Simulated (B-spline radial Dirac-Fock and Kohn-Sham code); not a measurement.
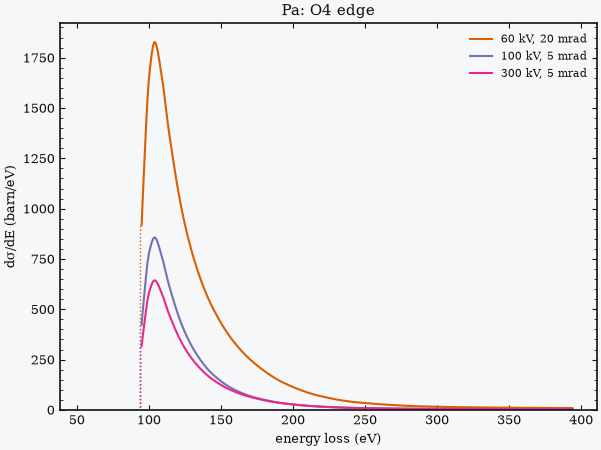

Energy-differential cross section of an inner-shell edge in electron energy loss, for the beam voltage and collection angle in the key. System: neutral Pa, O4 (5d3/2) edge at 94.0 eV. Level of theory: the first Born approximation on oscillator strengths in a Dirac–Hartree–Slater potential with a Latter tail, continuum alone (no white lines or fine structure); calculated with a B-spline radial atomic code.

> What partial cross section goes with a 100 eV window at 60 kV, 20 mrad?

70500 barn.

> What shape has the edge at 60 kV, 20 mrad?

A delayed maximum about 10 eV above the edge; the outgoing f wave must pass a centrifugal barrier.
